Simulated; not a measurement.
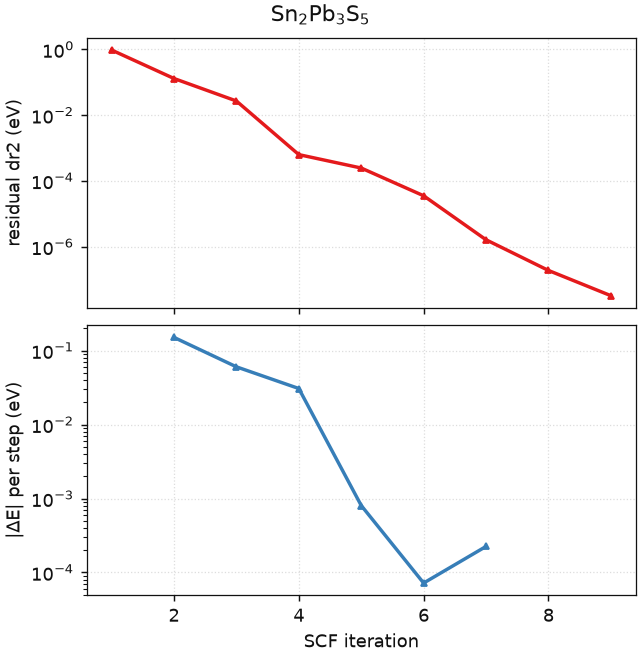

The plot shows the SCF iterations of a calculation: density residual dr2, step-to-step change of the Harris–Foulkes energy. Energy differences below 3 × 10⁻⁶ eV aren't drawn. The starting density is a sum of atomic densities corrected by a trained network.

Sn₂Pb₃S₅ (10 atoms in the cell), run with an electronic-structure code.

```
crystal:
  lattice:
    - [15.109767531, -2.098545511, -0.0003053734]
    - [15.109767531, 2.098545511, -0.0003053734]
    - [-0.5528771167, 0.0, 4.2152584812]
  atoms:
    - { symbol: Sn, position: [0.902976388, 0.902976388, 0.9293277532] }
    - { symbol: Sn, position: [0.1028870907, 0.1028870907, 0.1295543458] }
    - { symbol: Pb, position: [0.701319731, 0.701319731, 0.7154706106] }
    - { symbol: Pb, position: [0.3027081954, 0.3027081954, 0.3108041526] }
    - { symbol: Pb, position: [0.5014492755, 0.5014492755, 0.5110367416] }
    - { symbol: S, position: [0.7978304812, 0.7978304812, 0.7928034595] }
    - { symbol: S, position: [0.3992787186, 0.3992787186, 0.360795734] }
    - { symbol: S, position: [0.9949959288, 0.9949959288, 1.0005840308] }
    - { symbol: S, position: [0.5989886065, 0.5989886065, 0.551502435] }
    - { symbol: S, position: [0.1951661292, 0.1951661292, 0.1981207368] }
basis:
  ecutwfc: 420
kpoints:
  mp_grid: { grid: [1, 1, 1] }
hamiltonian:
  xc: pbe
scf:
  occupations: { method: gaussian, width: 0.01 }
  max_iter: 75
output:
  forces: true
  eigenvalues: true
  stress: true
```

Command:
```bash
dft run input.yaml --threads 4 --pin off --max-ram 8192MiB --backend cpu --events-out ev --progress --plain --runs-dir out
```

**Was self-consistency reached?**

The run converged; it took 9 iterations. The residual falls at every step.

**Read the residual at the first and at the last step drawn.**

It starts near 1 and ends near 3 × 10⁻⁸ eV.

**Is anything amiss with this input?**

The input holds a fault (one k-point for a small cell). The SCF closed all the same, which doesn't make the results meaningful for the real system.

Timing: the run behind this (10 atoms in its input) took 0.62 s (wall time) on 4 threads of AMD EPYC 9R45 (Zen 5), with a peak memory of 0.45 GiB. The host was shared, so the time is rough. The program was a development build.
